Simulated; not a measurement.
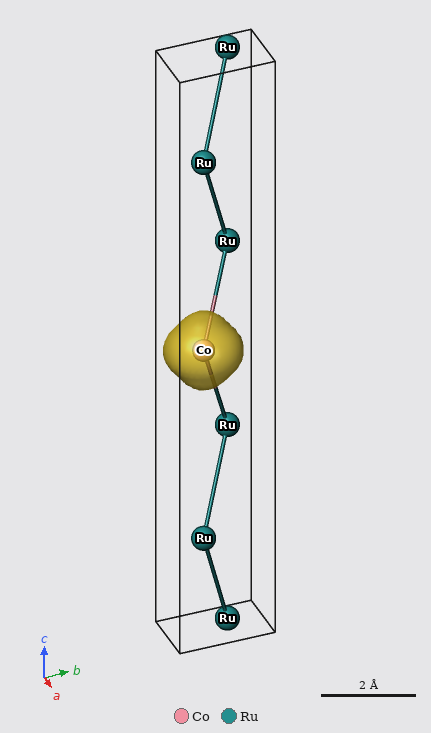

The picture shows: CoRu$_{5}$. Isosurfaces of the spin density at +0.08 (yellow) and −0.08 e/Å³ (cyan), seen slightly off an axis. Sticks mark near contacts.

Space group P-6m2; a structure generated by program, which may or may not match a known phase; spin-polarised.

Method: DFT PBE, scalar-relativistic, plane waves, PAW.

The density is the valence pseudo-density of a PAW calculation; it isn't the true density close to the nuclei.

```xyz
6
Lattice="2.7028 0.0000 0.0000 -1.3514 2.3407 0.0000 0.0000 0.0000 12.6608" Properties=species:S:1:pos:R:3 pbc="T T T"
Co    1.3514    0.7802    6.3304
Ru    0.0000    1.5605    0.0000
Ru    0.0000    1.5605    4.2900
Ru    0.0000    1.5605    8.3708
Ru    1.3514    0.7802    2.1642
Ru    1.3514    0.7802   10.4965
```

### Describe the spin distribution.

The largest spin moments sit on Co: +1.3 μB in one cell of 6 atoms: parallel main moments, as the calculation's own cell holds one site of this kind. The cell of the calculation (6 atoms) carries 1.2 μB of net spin moment. Only one sign reaches the isovalue.

The run behind this (6 atoms in its input, 2 SCF iterations) took 82 s on 4 threads of Arm Neoverse V2, with a peak memory of 0.98 GiB. Launch command: `dft run input.yaml --threads 4 --pin off --max-ram 8192MiB --backend cpu --events-out ev --progress --plain --runs-dir out`. The host was shared, and the program was a development build.
